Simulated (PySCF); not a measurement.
# C₅H₈OSe: magnetic properties

What do calculations give for the magnetic properties of C₅H₈OSe (`CO[C@@H]1C=CC[Se]1`)?

Programs: PySCF 2.14.0, with routines of our own; each step states its level. All values are computed. Atoms count from 0.

## (1) The system as given

15 atoms, charge 0, multiplicity 1; geometry from: GFN2-xTB.

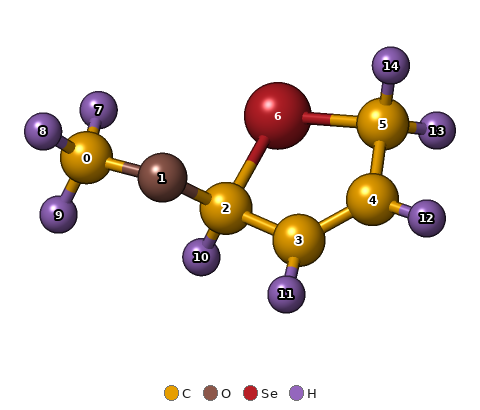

The starting geometry (carbon amber, oxygen brown, selenium red, hydrogen purple).

## (2) Magnetic properties: GIAO HF/pcSseg-1

Job settings and geometry (Å):

```
{"job": {"kind": "mag", "xc": "HF", "basis": "pcSseg-1", "isotopologues": 2}, "charge": 0, "multiplicity": 1}
C     -2.556229    -0.205390     0.064528
O     -1.245528    -0.655452     0.294093
C     -0.353564    -0.307714    -0.700590
C      0.952701    -1.002544    -0.480989
C      2.017687    -0.295525    -0.153331
C      1.915228     1.184525    -0.043398
Se     0.110851     1.667008    -0.664095
H     -2.571562     0.888731    -0.043248
H     -3.142937    -0.497601     0.932349
H     -2.975979    -0.656098    -0.842441
H     -0.773455    -0.505860    -1.699984
H      0.946319    -2.078321    -0.553553
H      2.980180    -0.742581     0.045712
H      2.646125     1.696993    -0.671829
H      2.045749     1.517819     0.989208
```

With the program's defaults for keys left out, this is: GIAO HF/pcSseg-1 magnetisability, rotational g tensor and spin-rotation constants, non-relativistic, gas phase.

Launch:

```sh
$ OMP_NUM_THREADS=1 python excited_run.py task.json out
```

The driver reads the jobs from task.json and runs them one after another.

The program printed:

```text
final grid: 123304 points
cycle   1  E = -2668.2008920332  dE =  6.080e-01  |g| = 7.208e-01  |ddm| = 3.536e+00
cycle   2  E = -2668.3048186604  dE = -1.039e-01  |g| = 3.499e-01  |ddm| = 7.601e-01
cycle   3  E = -2668.3294062057  dE = -2.459e-02  |g| = 8.350e-02  |ddm| = 2.942e-01
cycle   4  E = -2668.3315864919  dE = -2.180e-03  |g| = 2.288e-02  |ddm| = 1.087e-01
cycle   5  E = -2668.3317679250  dE = -1.814e-04  |g| = 5.619e-03  |ddm| = 3.905e-02
cycle   6  E = -2668.3317861627  dE = -1.824e-05  |g| = 1.987e-03  |ddm| = 1.313e-02
cycle   7  E = -2668.3317890511  dE = -2.888e-06  |g| = 8.189e-04  |ddm| = 5.447e-03
cycle   8  E = -2668.3317895250  dE = -4.739e-07  |g| = 2.418e-04  |ddm| = 2.438e-03
cycle   9  E = -2668.3317895726  dE = -4.762e-08  |g| = 9.806e-05  |ddm| = 6.901e-04
cycle  10  E = -2668.3317895807  dE = -8.094e-09  |g| = 3.888e-05  |ddm| = 3.028e-04
cycle  11  E = -2668.3317895820  dE = -1.297e-09  |g| = 1.545e-05  |ddm| = 1.092e-04
cycle  12  E = -2668.3317895822  dE = -2.137e-10  |g| = 5.091e-06  |ddm| = 4.816e-05
converged SCF energy = -2668.3317895822

Magnetisability tensor (1e-30 J/T^2)
    -1413.12      -30.21       52.15
      -30.21    -1330.38       -1.86
       52.15       -1.86    -1498.91
isotropic -1414.14   principal values   -1524.20  -1399.72  -1318.48
isotropic susceptibility -85.161 1e-6 cm^3/mol

Inertial axes            a          b          c
rot. const./GHz      2.6047     1.6995     1.1105
chi total           -86.222    -79.491    -89.771
chi diamagnetic    -544.205   -826.258  -1162.785
chi paramagnetic    457.983    746.767   1073.014
quadrupole/D A        8.223     -2.584     -5.639
g nuclear            0.5440     0.5852     0.5589
g electronic        -0.5604    -0.5962    -0.5598
g total             -0.0164    -0.0110    -0.0009

Spin-rotation constants (kHz, H = +C I.J)
atom  isotope        aa         bb         cc
  7     1H       -0.176      0.020     -0.121
  8     1H       -0.083     -0.183     -0.024
  9     1H       -0.195     -0.197      0.020
 10     1H       -0.215     -0.151      0.045
 11     1H       -0.192      0.096     -0.117
 12     1H       -0.119      0.055     -0.121
 13     1H        0.009     -0.163     -0.088
 14     1H       -0.260     -0.167      0.037
  0    13C*       0.456      0.288      0.232
  1    17O*      -0.230     -0.133     -0.090
  2    13C*       0.563      0.402      0.299
  3    13C*       0.664      0.848      0.204
  4    13C*       0.726      0.844      0.190
  5    13C*       0.413      0.207      0.189
  6   77Se*       2.651      3.427      1.730
* in the singly substituted isotopologue

Isotopologues: g along a, b, c
2H    at 7,8,9,10,11,12    -0.0155    -0.0090    -0.0007
13C   at 0                 -0.0165    -0.0107    -0.0009
```

It took 16 s on 1 thread of Arm Neoverse V2, shared host; peak memory 0.84 GiB.

From this job:

```csv
quantity,value
magnetisability,-1414·10⁻³⁰ J/T²
molar susceptibility,-85.2·10⁻⁶ cm³/mol
"rotational g (a, b, c)","-0.0164, -0.0110, -0.0009"
```

## (3) Magnetic properties: GIAO BLYP/pcSseg-0

The job, as its differences from that of step 2:

```diff
@@ -1,2 +1,2 @@
-{"job": {"kind": "mag", "xc": "HF", "basis": "pcSseg-1", "isotopologues": 2}, "charge": 0, "multiplicity": 1}
+{"job": {"kind": "mag", "xc": "BLYP", "basis": "pcSseg-0", "scf": {"conv": 1e-08}}, "charge": 0, "multiplicity": 1}
 C     -2.556229    -0.205390     0.064528
```

With the program's defaults for keys left out, this is: GIAO BLYP/pcSseg-0 magnetisability, rotational g tensor and spin-rotation constants, non-relativistic, gas phase.

The program printed:

```text
final grid: 123304 points
cycle   1  E = -2668.6448486599  dE = -7.101e-01  |g| = 6.462e-01  |ddm| = 4.200e+00
cycle   2  E = -2668.3257190068  dE =  3.191e-01  |g| = 1.401e+00  |ddm| = 2.381e+00
cycle   3  E = -2668.7158263628  dE = -3.901e-01  |g| = 2.162e-01  |ddm| = 1.981e+00
cycle   4  E = -2668.7263419393  dE = -1.052e-02  |g| = 1.000e-01  |ddm| = 5.206e-01
cycle   5  E = -2668.7280281817  dE = -1.686e-03  |g| = 6.039e-02  |ddm| = 2.013e-01
cycle   6  E = -2668.7289960616  dE = -9.679e-04  |g| = 1.536e-02  |ddm| = 8.851e-02
cycle   7  E = -2668.7290529991  dE = -5.694e-05  |g| = 5.347e-03  |ddm| = 1.963e-02
cycle   8  E = -2668.7290602675  dE = -7.268e-06  |g| = 1.017e-03  |ddm| = 9.173e-03
cycle   9  E = -2668.7290605681  dE = -3.006e-07  |g| = 2.104e-04  |ddm| = 2.501e-03
cycle  10  E = -2668.7290605788  dE = -1.073e-08  |g| = 1.053e-04  |ddm| = 4.575e-04
cycle  11  E = -2668.7290605812  dE = -2.427e-09  |g| = 4.278e-05  |ddm| = 1.812e-04
converged SCF energy = -2668.7290605812

Magnetisability tensor (1e-30 J/T^2)
    -1336.88      -10.19       42.73
      -10.19    -1279.70        3.46
       42.73        3.46    -1464.93
isotropic -1360.50   principal values   -1478.08  -1325.59  -1277.85
isotropic susceptibility -81.932 1e-6 cm^3/mol

Inertial axes            a          b          c
rot. const./GHz      2.6047     1.6995     1.1105
chi total           -80.932    -77.275    -87.588
chi diamagnetic    -543.335   -826.100  -1162.946
chi paramagnetic    462.402    748.825   1075.359
quadrupole/D A        7.236     -2.362     -4.874
g nuclear            0.5440     0.5852     0.5589
g electronic        -0.5658    -0.5979    -0.5611
g total             -0.0219    -0.0127    -0.0021

Spin-rotation constants (kHz, H = +C I.J)
atom  isotope        aa         bb         cc
  7     1H       -0.190      0.012     -0.131
  8     1H       -0.094     -0.200     -0.030
  9     1H       -0.208     -0.221      0.017
 10     1H       -0.228     -0.167      0.045
 11     1H       -0.209      0.076     -0.129
 12     1H       -0.134      0.031     -0.135
 13     1H        0.002     -0.189     -0.099
 14     1H       -0.286     -0.189      0.033
  0    13C*       0.515      0.322      0.264
  1    17O*      -0.371     -0.171     -0.133
  2    13C*       0.681      0.487      0.358
  3    13C*       0.736      0.818      0.231
  4    13C*       0.809      0.804      0.214
  5    13C*       0.493      0.234      0.226
  6   77Se*       3.845      4.095      2.193
* in the singly substituted isotopologue
```

Wall time 13 s (1 thread of Arm Neoverse V2, shared host); peak memory 0.59 GiB.

In short:

| quantity | value |
| --- | --- |
| magnetisability | -1360·10⁻³⁰ J/T² |
| molar susceptibility | -81.9·10⁻⁶ cm³/mol |
| rotational g (a, b, c) | -0.0219, -0.0127, -0.0021 |

## (4) Magnetic properties: GIAO wB97X-D/cc-pVDZ

The job, as its differences from that of step 3:

```diff
@@ -1,2 +1,2 @@
-{"job": {"kind": "mag", "xc": "BLYP", "basis": "pcSseg-0", "scf": {"conv": 1e-08}}, "charge": 0, "multiplicity": 1}
+{"job": {"kind": "mag", "xc": "wB97X-D", "basis": "cc-pVDZ", "scf": {"max_cycle": 2}}, "charge": 0, "multiplicity": 1}
 C     -2.556229    -0.205390     0.064528
```

Method: GIAO wB97X-D/cc-pVDZ magnetisability, rotational g tensor and spin-rotation constants, non-relativistic, gas phase.

The program printed:

```text
final grid: 123304 points
cycle   1  E = -2671.9571286185  dE =  3.602e-01  |g| = 5.887e-01  |ddm| = 6.913e+00
cycle   2  E = -2671.9586885399  dE = -1.560e-03  |g| = 6.492e-01  |ddm| = 1.631e+00
SCF not converged, last energy = -2671.9586885399
```

Wall time 4.7 s (1 thread of Arm Neoverse V2, shared host); peak memory 0.68 GiB.

**What went wrong.** The cap of 2 cycles ended the SCF at a gradient of 6.5e-01. The remedy is to raise the cap. Numbers printed on the way are no properties of the molecule.

## (5) The levels compared

| level | ξ (10⁻³⁰ J/T²) | g(a) | g(b) | gap (eV) | functions | time |
| --- | --- | --- | --- | --- | --- | --- |
| GIAO HF/pcSseg-1 | -1414 | -0.0164 | -0.0110 | 12.50 | 183 | 16 s |
| GIAO BLYP/pcSseg-0 | -1360 | -0.0219 | -0.0127 | 3.88 | 95 | 13 s |

## (6) Summary of results

```
                                         quantity                               value
       magnetisability (step 2, GIAO HF/pcSseg-1)                    -1414·10⁻³⁰ J/T²
  molar susceptibility (step 2, GIAO HF/pcSseg-1)                  -85.2·10⁻⁶ cm³/mol
rotational g (a, b, c) (step 2, GIAO HF/pcSseg-1)           -0.0164, -0.0110, -0.0009
                  magnetisability over the levels           -1414 to -1360·10⁻³⁰ J/T²
                                             runs  1 failed, 0 ended on unsound input
```

Steps that list no spin-orbit terms leave them out, which matters at and beside the heavy atoms. The magnetisability spreads by 3.9 % over 2 levels of like cost. Two levels can agree by chance, so this spread shows no convergence. Vibrational averaging and real surroundings are missing from these values.
